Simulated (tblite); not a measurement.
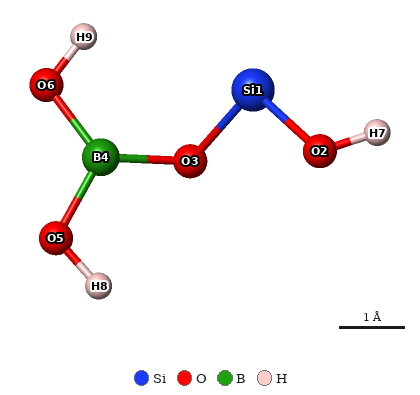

The starting structure (ball-and-stick view, seen at a tilt; atoms are numbered from 1 in the order of the input).

## BSiH₃O₄: geometry relaxation

System: BSiH₃O₄, multiplicity 3.
Method: GFN2-xTB geometry optimisation, gas phase (tblite 0.8.0).

### The input
```
{"job": {"kind": "relax", "xc": "GFN2-xTB", "basis": "xTB"}, "charge": 0, "multiplicity": 3}
Si     1.477579     0.616608    -0.266934
O      2.537680    -0.755508    -0.001835
O      0.021325     0.006994    -0.980188
B     -1.106806     0.108442    -0.073612
O     -1.969657    -1.063374     0.079890
O     -1.774964     1.437664     0.102157
H      3.384198    -0.558770    -0.373320
H     -1.512760    -1.874398    -0.290496
H     -1.105555     2.112161    -0.038181
```

The first line tells a small driver script what to run in tblite; the rest is the geometry in Å.

Launch command:
```bash
OMP_NUM_THREADS=1 python <driver script> task.json out
```

### Log
```
step      E/eV     max force
  0    -565.27073    3.749
  1    -565.95600    2.471
  2    -566.33627    2.265
  3    -566.44080    0.620
  4    -566.45796    0.356
  5    -566.47882    0.394
  6    -566.49052    0.366
  7    -566.50080    0.394
  8    -566.51178    0.397
  9    -566.52818    0.429
 10    -566.54466    0.444
 11    -566.55893    0.324
 12    -566.56928    0.260
 13    -566.57875    0.268
 14    -566.59013    0.254
 15    -566.59692    0.180
 16    -566.59993    0.202
 17    -566.60353    0.301
 18    -566.60906    0.307
 19    -566.61885    0.281
 20    -566.62518    0.248
 21    -566.62905    0.262
 22    -566.63332    0.351
 23    -566.63859    0.250
 24    -566.64066    0.611
 25    -566.64917    0.157
 26    -566.65579    0.171
 27    -566.65731    0.762
 28    -566.66537    0.225
 29    -566.66770    0.133
 30    -566.66920    0.316
 31    -566.67069    0.188
 32    -566.67381    0.198
 33    -566.67982    0.407
 34    -566.68629    0.311
 35    -566.68925    0.167
 36    -566.69055    0.082
 37    -566.69110    0.072
 38    -566.69188    0.061
 39    -566.69238    0.065
 40    -566.69296    0.060
 41    -566.69331    0.044
 42    -566.69358    0.040
 43    -566.69383    0.039
 44    -566.69413    0.046
 45    -566.69439    0.049
 46    -566.69457    0.051
 47    -566.69470    0.048
 48    -566.69482    0.038
 49    -566.69493    0.020
 50    -566.69497    0.015
 51    -566.69499    0.022
 52    -566.69500    0.025
 53    -566.69504    0.029
 54    -566.69511    0.032
 55    -566.69524    0.033
 56    -566.69540    0.036
 57    -566.69552    0.036
 58    -566.69560    0.032
 59    -566.69569    0.032
 60    -566.69587    0.040
 61    -566.69621    0.060
 62    -566.69666    0.077
 63    -566.69714    0.056
 64    -566.69750    0.064
 65    -566.69755    0.074
 66    -566.69777    0.026
 67    -566.69784    0.024
 68    -566.69799    0.025
 69    -566.69809    0.029
 70    -566.69825    0.030
 71    -566.69838    0.042
 72    -566.69838    0.037
 73    -566.69849    0.053
 74    -566.69856    0.043
 75    -566.69863    0.009
 76    -566.69868    0.008
```

### Trajectory as extended XYZ (Å, eV, eV/Å), 27 frames, from step=0 to step=76
```
9
Properties=species:S:1:pos:R:3:forces:R:3 step=0 energy=-565.27073
Si    1.4776    0.6166   -0.2669   -0.2540  -2.0890  -0.5020
O     2.5377   -0.7555   -0.0018   -1.3320   1.6270  -0.0980
O     0.0213    0.0070   -0.9802   -0.2880   0.9170   2.7920
B    -1.1068    0.1084   -0.0736   -2.7880   0.0940  -2.1680
O    -1.9697   -1.0634    0.0799    2.9810   1.2610  -0.5860
O    -1.7750    1.4377    0.1022    2.1630  -3.0590   0.1450
H     3.3842   -0.5588   -0.3733    0.5900  -0.2100  -0.1370
H    -1.5128   -1.8744   -0.2905   -0.7830   1.3890   0.6310
H    -1.1056    2.1122   -0.0382   -0.2890   0.0700  -0.0780
9
Properties=species:S:1:pos:R:3:forces:R:3 step=3 energy=-566.44080
Si    1.4604    0.5457   -0.2935    0.1300   0.2200  -0.1760
O     2.5136   -0.6938   -0.0123    0.0740   0.0210   0.0480
O     0.0092    0.0418   -0.8553    0.1310  -0.1270   0.3480
B    -1.1887    0.1175   -0.1865   -0.0870   0.0940  -0.5260
O    -1.8809   -1.0105    0.0695   -0.3490   0.4910   0.1490
O    -1.6915    1.3382    0.1173   -0.3190  -0.3790   0.3600
H     3.3894   -0.5753   -0.3707    0.1200  -0.1700  -0.0370
H    -1.5316   -1.8268   -0.2710    0.2250  -0.1100  -0.0720
H    -1.1287    2.0929   -0.0401    0.0740  -0.0400  -0.0940
9
Properties=species:S:1:pos:R:3:forces:R:3 step=6 energy=-566.49052
Si    1.4785    0.5633   -0.3124    0.2200   0.0980  -0.1110
O     2.5213   -0.6849   -0.0091    0.0720   0.1240   0.0030
O     0.0222    0.0298   -0.8186    0.0300  -0.0790   0.0240
B    -1.2051    0.1241   -0.2344   -0.0890  -0.0280   0.3370
O    -1.9007   -0.9915    0.0678   -0.0950  -0.1360  -0.3270
O    -1.7053    1.3220    0.1476    0.0010   0.0900  -0.0800
H     3.3998   -0.5948   -0.3734    0.0350  -0.1490  -0.0110
H    -1.5224   -1.8103   -0.2652   -0.0370   0.1950   0.1260
H    -1.1372    2.0719   -0.0449   -0.1380  -0.1140   0.0380
9
Properties=species:S:1:pos:R:3:forces:R:3 step=9 energy=-566.52818
Si    1.5222    0.5965   -0.3546   -0.2960  -0.1950  -0.2020
O     2.5419   -0.6568   -0.0027    0.0760   0.1330   0.0370
O     0.0386    0.0092   -0.7723   -0.0900   0.1980   0.3700
B    -1.2185    0.1243   -0.2210    0.3010  -0.0510   0.1280
O    -1.9509   -0.9805    0.0158   -0.0700   0.0550  -0.1580
O    -1.7310    1.3139    0.1636   -0.0120  -0.0730  -0.1320
H     3.4193   -0.6404   -0.3801    0.0070  -0.0900  -0.0340
H    -1.5105   -1.7830   -0.2465    0.0370  -0.2580  -0.0370
H    -1.1600    2.0466   -0.0448    0.0460   0.2810   0.0280
9
Properties=species:S:1:pos:R:3:forces:R:3 step=12 energy=-566.56928
Si    1.5407    0.6045   -0.4230    0.0710  -0.0180  -0.0850
O     2.5740   -0.6068    0.0090    0.0770   0.0110   0.1140
O     0.0455    0.0082   -0.6818    0.0330  -0.1100   0.1800
B    -1.2121    0.1168   -0.1788   -0.1470   0.1120  -0.1730
O    -1.9956   -0.9761   -0.0695    0.1420  -0.0800   0.0640
O    -1.7501    1.3083    0.1564   -0.0750   0.1480   0.0050
H     3.4367   -0.6992   -0.3918   -0.0560   0.0080  -0.0870
H    -1.5031   -1.7781   -0.2262   -0.0680  -0.2380  -0.0800
H    -1.1851    2.0521   -0.0369    0.0210   0.1670   0.0620
9
Properties=species:S:1:pos:R:3:forces:R:3 step=15 energy=-566.59692
Si    1.5630    0.5985   -0.4973    0.1370  -0.0420   0.0490
O     2.6163   -0.5560    0.0366    0.1000   0.0700   0.0460
O     0.0574   -0.0065   -0.5641    0.0870  -0.1140  -0.0540
B    -1.2300    0.1268   -0.1791   -0.0150   0.0080   0.0460
O    -2.0024   -0.9860   -0.1299    0.0240  -0.0380   0.1210
O    -1.7722    1.3258    0.1475   -0.0700   0.0580  -0.1550
H     3.4379   -0.7483   -0.4162   -0.1270   0.0170  -0.0670
H    -1.5124   -1.8058   -0.2223   -0.0840   0.1250  -0.0780
H    -1.2066    2.0813   -0.0176   -0.0530  -0.0830   0.0920
9
Properties=species:S:1:pos:R:3:forces:R:3 step=18 energy=-566.60906
Si    1.5800    0.5903   -0.5074   -0.2300   0.0010   0.0360
O     2.6371   -0.5372    0.0564    0.0900   0.0520   0.1060
O     0.0681   -0.0241   -0.5428   -0.0610   0.0960   0.0450
B    -1.2322    0.1311   -0.1758    0.1640  -0.0760  -0.0140
O    -1.9996   -0.9885   -0.1207   -0.0780   0.2060   0.1060
O    -1.7894    1.3361    0.1214    0.0210  -0.2660  -0.1520
H     3.4245   -0.7556   -0.4366    0.0390  -0.0820  -0.1020
H    -1.5243   -1.8103   -0.2375    0.0280   0.0580  -0.0640
H    -1.2130    2.0881    0.0005    0.0260   0.0120   0.0390
9
Properties=species:S:1:pos:R:3:forces:R:3 step=21 energy=-566.62905
Si    1.5845    0.5784   -0.5062   -0.0460  -0.0050   0.1290
O     2.6829   -0.4991    0.0937    0.1320   0.1440  -0.1740
O     0.0784   -0.0423   -0.5180    0.0180   0.0220   0.0290
B    -1.2194    0.1261   -0.1714   -0.0410  -0.0260  -0.0620
O    -2.0036   -0.9738   -0.0876   -0.0500  -0.0810  -0.0090
O    -1.8048    1.3245    0.0576    0.0570   0.0610   0.0230
H     3.4025   -0.7755   -0.4779   -0.0810  -0.0990   0.0800
H    -1.5436   -1.7927   -0.2677   -0.0110  -0.0250   0.0050
H    -1.2259    2.0843    0.0350    0.0220   0.0100  -0.0220
9
Properties=species:S:1:pos:R:3:forces:R:3 step=24 energy=-566.64066
Si    1.5915    0.5703   -0.5391    0.0810  -0.0500   0.2410
O     2.7726   -0.3964    0.0977    0.2670  -0.0510  -0.5470
O     0.0931   -0.0553   -0.3967    0.0460  -0.1220  -0.0940
B    -1.2279    0.1192   -0.1748   -0.0680   0.0570   0.1100
O    -2.0349   -0.9727   -0.1296    0.1890  -0.0720  -0.0710
O    -1.8160    1.3222    0.0153   -0.0230   0.1930   0.0080
H     3.3822   -0.8595   -0.5042   -0.4100   0.1800   0.3840
H    -1.5590   -1.7917   -0.2748   -0.0950   0.0120   0.0220
H    -1.2505    2.0937    0.0637    0.0140  -0.1470  -0.0540
9
Properties=species:S:1:pos:R:3:forces:R:3 step=27 energy=-566.65731
Si    1.5866    0.5743   -0.4954   -0.0580   0.1420   0.0330
O     2.8618   -0.2917    0.0593    0.3510  -0.4940  -0.4170
O     0.0975   -0.0819   -0.3425   -0.0860  -0.0280   0.0020
B    -1.2350    0.1152   -0.1678    0.0100   0.0480   0.0370
O    -2.0474   -0.9757   -0.1419    0.1270   0.0850  -0.0570
O    -1.8241    1.3317   -0.0289    0.1550  -0.0270   0.0460
H     3.3392   -0.9332   -0.5121   -0.4440   0.4610   0.4140
H    -1.5814   -1.7981   -0.2895   -0.0390  -0.0250   0.0270
H    -1.2463    2.0893    0.0763   -0.0160  -0.1610  -0.0850
9
Properties=species:S:1:pos:R:3:forces:R:3 step=30 energy=-566.66920
Si    1.5796    0.5899   -0.4723    0.0360   0.0110   0.0160
O     2.8666   -0.2889    0.0487    0.0170  -0.1210  -0.0890
O     0.0937   -0.0877   -0.3579    0.0490   0.0370   0.0320
B    -1.2348    0.1159   -0.1661    0.0640  -0.0500  -0.0190
O    -2.0427   -0.9738   -0.1404   -0.0210   0.0080  -0.0320
O    -1.8196    1.3297   -0.0231    0.0560  -0.0310   0.0500
H     3.3265   -0.9352   -0.5090   -0.2410   0.1870   0.0820
H    -1.5839   -1.7995   -0.2878   -0.0090  -0.0300   0.0190
H    -1.2344    2.0796    0.0653    0.0500  -0.0120  -0.0590
9
Properties=species:S:1:pos:R:3:forces:R:3 step=33 energy=-566.67982
Si    1.5753    0.6147   -0.4541    0.0600   0.0120   0.0090
O     2.8460   -0.2942    0.0519   -0.2030   0.2500   0.2500
O     0.0995   -0.0840   -0.3698    0.0760  -0.0250  -0.0040
B    -1.2263    0.1096   -0.1714    0.0170  -0.0160   0.0490
O    -2.0375   -0.9757   -0.1537   -0.0340  -0.0690  -0.0120
O    -1.8027    1.3223    0.0076    0.0630   0.0660  -0.0190
H     3.2903   -0.9234   -0.5137    0.0420  -0.1890  -0.2520
H    -1.5858   -1.8105   -0.2748   -0.0110   0.0260  -0.0010
H    -1.2078    2.0711    0.0353   -0.0100  -0.0550  -0.0200
9
Properties=species:S:1:pos:R:3:forces:R:3 step=36 energy=-566.69055
Si    1.5704    0.6565   -0.4030    0.0050   0.0750  -0.0050
O     2.8480   -0.2602    0.0585   -0.0490  -0.0100   0.0100
O     0.1177   -0.0947   -0.3733    0.0130  -0.0460   0.0310
B    -1.2087    0.0957   -0.1693   -0.0410  -0.0080   0.0220
O    -2.0337   -0.9783   -0.1645   -0.0240  -0.0380   0.0180
O    -1.7741    1.3135    0.0206    0.0570  -0.0120  -0.0570
H     3.1996   -0.9272   -0.5397    0.0050  -0.0180  -0.0230
H    -1.6028   -1.8252   -0.2700    0.0290   0.0150  -0.0170
H    -1.1656    2.0496   -0.0017    0.0050   0.0420   0.0220
9
Properties=species:S:1:pos:R:3:forces:R:3 step=39 energy=-566.69238
Si    1.5696    0.6663   -0.3966   -0.0440   0.0080   0.0220
O     2.8401   -0.2624    0.0639   -0.0410  -0.0060  -0.0500
O     0.1226   -0.1013   -0.3725   -0.0130  -0.0200   0.0460
B    -1.2059    0.0910   -0.1660    0.0510  -0.0040  -0.0350
O    -2.0335   -0.9820   -0.1560    0.0030   0.0350   0.0110
O    -1.7638    1.3129    0.0085   -0.0280   0.0110  -0.0100
H     3.1843   -0.9219   -0.5479    0.0090  -0.0040   0.0170
H    -1.6024   -1.8261   -0.2760    0.0370  -0.0180  -0.0070
H    -1.1601    2.0533    0.0000    0.0260   0.0000   0.0070
9
Properties=species:S:1:pos:R:3:forces:R:3 step=42 energy=-566.69358
Si    1.5615    0.6769   -0.3845   -0.0080  -0.0280  -0.0040
O     2.8345   -0.2563    0.0555    0.0000  -0.0150  -0.0120
O     0.1250   -0.1101   -0.3617    0.0100  -0.0020   0.0230
B    -1.2030    0.0885   -0.1694   -0.0020   0.0170   0.0220
O    -2.0320   -0.9840   -0.1531    0.0220   0.0100  -0.0230
O    -1.7568    1.3141   -0.0003   -0.0200   0.0010  -0.0170
H     3.1721   -0.9258   -0.5500   -0.0220   0.0300   0.0030
H    -1.5989   -1.8276   -0.2791    0.0090   0.0250   0.0090
H    -1.1513    2.0541    0.0001    0.0110  -0.0380   0.0010
9
Properties=species:S:1:pos:R:3:forces:R:3 step=45 energy=-566.69439
Si    1.5578    0.6784   -0.3872    0.0180  -0.0020  -0.0010
O     2.8311   -0.2530    0.0507    0.0400  -0.0270  -0.0060
O     0.1276   -0.1158   -0.3401   -0.0200   0.0220   0.0100
B    -1.2012    0.0896   -0.1666   -0.0360  -0.0140   0.0080
O    -2.0301   -0.9821   -0.1630   -0.0130  -0.0150  -0.0060
O    -1.7586    1.3150   -0.0085    0.0250  -0.0030  -0.0180
H     3.1647   -0.9267   -0.5523   -0.0240   0.0310   0.0050
H    -1.5933   -1.8252   -0.2773    0.0080   0.0110   0.0050
H    -1.1469    2.0495    0.0018    0.0030  -0.0030   0.0030
9
Properties=species:S:1:pos:R:3:forces:R:3 step=48 energy=-566.69482
Si    1.5575    0.6777   -0.3883    0.0040  -0.0120   0.0210
O     2.8365   -0.2485    0.0481    0.0100  -0.0190  -0.0320
O     0.1277   -0.1173   -0.3220    0.0040   0.0140   0.0050
B    -1.2033    0.0884   -0.1635    0.0070  -0.0010  -0.0190
O    -2.0322   -0.9829   -0.1696   -0.0160  -0.0070   0.0060
O    -1.7581    1.3158   -0.0193   -0.0110   0.0150   0.0010
H     3.1574   -0.9276   -0.5557   -0.0080   0.0230   0.0160
H    -1.5902   -1.8239   -0.2773    0.0040  -0.0100   0.0030
H    -1.1442    2.0480    0.0051    0.0050  -0.0040  -0.0020
9
Properties=species:S:1:pos:R:3:forces:R:3 step=51 energy=-566.69499
Si    1.5563    0.6797   -0.3803    0.0020   0.0050   0.0090
O     2.8403   -0.2443    0.0442   -0.0060   0.0000   0.0080
O     0.1279   -0.1178   -0.3167    0.0010   0.0020   0.0030
B    -1.2041    0.0876   -0.1650   -0.0010   0.0020   0.0000
O    -2.0332   -0.9841   -0.1705    0.0030   0.0010  -0.0040
O    -1.7571    1.3166   -0.0229   -0.0050  -0.0010  -0.0040
H     3.1500   -0.9284   -0.5580    0.0120  -0.0080  -0.0170
H    -1.5899   -1.8247   -0.2771   -0.0030  -0.0020   0.0060
H    -1.1391    2.0454    0.0037   -0.0020   0.0000  -0.0030
9
Properties=species:S:1:pos:R:3:forces:R:3 step=54 energy=-566.69511
Si    1.5563    0.6819   -0.3721    0.0080   0.0120   0.0010
O     2.8389   -0.2472    0.0434    0.0050   0.0030   0.0250
O     0.1286   -0.1162   -0.3152   -0.0150   0.0000   0.0030
B    -1.2038    0.0881   -0.1664   -0.0160  -0.0070   0.0100
O    -2.0323   -0.9840   -0.1711   -0.0010   0.0000  -0.0060
O    -1.7584    1.3170   -0.0249    0.0190  -0.0110  -0.0090
H     3.1490   -0.9271   -0.5631    0.0110  -0.0130  -0.0270
H    -1.5902   -1.8258   -0.2743    0.0010   0.0030   0.0040
H    -1.1372    2.0431    0.0012   -0.0110   0.0120  -0.0020
9
Properties=species:S:1:pos:R:3:forces:R:3 step=57 energy=-566.69552
Si    1.5606    0.6839   -0.3471    0.0010  -0.0120   0.0080
O     2.8370   -0.2649    0.0439    0.0180  -0.0090  -0.0030
O     0.1286   -0.1069   -0.3031   -0.0070  -0.0220   0.0020
B    -1.2061    0.0899   -0.1687   -0.0030  -0.0050   0.0060
O    -2.0313   -0.9847   -0.1737   -0.0040   0.0040  -0.0070
O    -1.7644    1.3190   -0.0415    0.0190  -0.0060   0.0060
H     3.1557   -0.9199   -0.5864   -0.0100   0.0150  -0.0020
H    -1.5896   -1.8280   -0.2643    0.0110   0.0120   0.0010
H    -1.1394    2.0413   -0.0018   -0.0250   0.0240  -0.0110
9
Properties=species:S:1:pos:R:3:forces:R:3 step=60 energy=-566.69587
Si    1.5625    0.6808   -0.3353   -0.0140  -0.0310   0.0220
O     2.8414   -0.2716    0.0432   -0.0030  -0.0120  -0.0370
O     0.1279   -0.1073   -0.2903    0.0280  -0.0210   0.0030
B    -1.2081    0.0899   -0.1677    0.0300   0.0110  -0.0110
O    -2.0331   -0.9849   -0.1778    0.0060   0.0060  -0.0010
O    -1.7654    1.3198   -0.0526   -0.0290   0.0100   0.0210
H     3.1584   -0.9165   -0.5991   -0.0120   0.0260   0.0220
H    -1.5866   -1.8266   -0.2600    0.0020   0.0060  -0.0010
H    -1.1460    2.0461   -0.0028   -0.0090   0.0060  -0.0190
9
Properties=species:S:1:pos:R:3:forces:R:3 step=63 energy=-566.69714
Si    1.5656    0.6754   -0.2597    0.0110  -0.0300   0.0150
O     2.8495   -0.3007    0.0357   -0.0220  -0.0140  -0.0490
O     0.1300   -0.1121   -0.2532    0.0320   0.0160   0.0090
B    -1.2077    0.0922   -0.1711    0.0170   0.0090   0.0020
O    -2.0325   -0.9829   -0.1951    0.0100  -0.0060   0.0130
O    -1.7702    1.3215   -0.0791   -0.0360   0.0100   0.0110
H     3.1571   -0.8975   -0.6561   -0.0110   0.0310   0.0350
H    -1.5779   -1.8235   -0.2360   -0.0130   0.0000  -0.0160
H    -1.1628    2.0575   -0.0279    0.0130  -0.0160  -0.0210
9
Properties=species:S:1:pos:R:3:forces:R:3 step=66 energy=-566.69777
Si    1.5694    0.6742   -0.1953    0.0160  -0.0040  -0.0030
O     2.8460   -0.3273    0.0305    0.0060  -0.0150  -0.0190
O     0.1326   -0.1070   -0.2345   -0.0150   0.0160   0.0140
B    -1.2064    0.0945   -0.1754   -0.0090  -0.0030   0.0230
O    -2.0284   -0.9829   -0.2024    0.0000  -0.0030   0.0120
O    -1.7753    1.3231   -0.0959    0.0220  -0.0080  -0.0010
H     3.1514   -0.8769   -0.6996   -0.0080   0.0180   0.0170
H    -1.5742   -1.8244   -0.2180   -0.0040   0.0020  -0.0250
H    -1.1639    2.0566   -0.0519   -0.0100  -0.0020  -0.0180
9
Properties=species:S:1:pos:R:3:forces:R:3 step=69 energy=-566.69809
Si    1.5729    0.6688   -0.1604   -0.0130   0.0060   0.0010
O     2.8464   -0.3441    0.0269    0.0020  -0.0040  -0.0090
O     0.1320   -0.1041   -0.2135    0.0130   0.0010   0.0180
B    -1.2077    0.0952   -0.1727    0.0120   0.0040   0.0000
O    -2.0274   -0.9840   -0.2045   -0.0040   0.0130   0.0120
O    -1.7763    1.3243   -0.1137   -0.0250  -0.0020   0.0150
H     3.1487   -0.8622   -0.7263    0.0090  -0.0060   0.0030
H    -1.5697   -1.8234   -0.2138   -0.0010  -0.0120  -0.0200
H    -1.1677    2.0593   -0.0645    0.0060   0.0010  -0.0200
9
Properties=species:S:1:pos:R:3:forces:R:3 step=72 energy=-566.69838
Si    1.5786    0.6599   -0.0896    0.0090  -0.0120   0.0000
O     2.8466   -0.3731    0.0156    0.0000  -0.0010  -0.0370
O     0.1330   -0.1001   -0.1708    0.0120   0.0060   0.0060
B    -1.2069    0.0978   -0.1685   -0.0030  -0.0040   0.0070
O    -2.0230   -0.9839   -0.2114   -0.0070   0.0040   0.0050
O    -1.7812    1.3256   -0.1351   -0.0010  -0.0010   0.0030
H     3.1419   -0.8369   -0.7759   -0.0060   0.0120   0.0340
H    -1.5634   -1.8225   -0.2067   -0.0030  -0.0030  -0.0110
H    -1.1745    2.0630   -0.1002   -0.0010   0.0000  -0.0070
9
Properties=species:S:1:pos:R:3:forces:R:3 step=75 energy=-566.69863
Si    1.5769    0.6647   -0.1218   -0.0040   0.0020  -0.0020
O     2.8490   -0.3579    0.0188    0.0000   0.0010   0.0010
O     0.1334   -0.1015   -0.1846    0.0020   0.0010   0.0050
B    -1.2068    0.0963   -0.1669    0.0030  -0.0010   0.0020
O    -2.0254   -0.9835   -0.2062   -0.0030   0.0080   0.0030
O    -1.7798    1.3244   -0.1234   -0.0050   0.0020   0.0050
H     3.1455   -0.8509   -0.7532    0.0030  -0.0030  -0.0010
H    -1.5686   -1.8235   -0.2162    0.0020  -0.0060  -0.0070
H    -1.1730    2.0618   -0.0890    0.0010  -0.0020  -0.0060
9
Properties=species:S:1:pos:R:3:forces:R:3 step=76 energy=-566.69868
Si    1.5769    0.6663   -0.1283    0.0000  -0.0080  -0.0020
O     2.8504   -0.3541    0.0189   -0.0020  -0.0010  -0.0050
O     0.1338   -0.1016   -0.1854   -0.0010   0.0010   0.0030
B    -1.2066    0.0959   -0.1651    0.0020   0.0020   0.0000
O    -2.0260   -0.9833   -0.2044    0.0020   0.0040   0.0010
O    -1.7798    1.3239   -0.1201   -0.0030  -0.0020   0.0030
H     3.1464   -0.8549   -0.7487   -0.0030   0.0050   0.0060
H    -1.5706   -1.8240   -0.2206    0.0020  -0.0020  -0.0020
H    -1.1734    2.0617   -0.0889    0.0030   0.0000  -0.0030
```

### Summary

| quantity | value |
| --- | --- |
| outcome | converged |
| total energy | −566.6987 eV |
| hardware | 1 CPU thread, shared host |
| wall time | 1.2 s |
| peak memory | 0.18 GiB |

Hardware: one thread of Arm Neoverse V2. The machine was shared with other jobs.
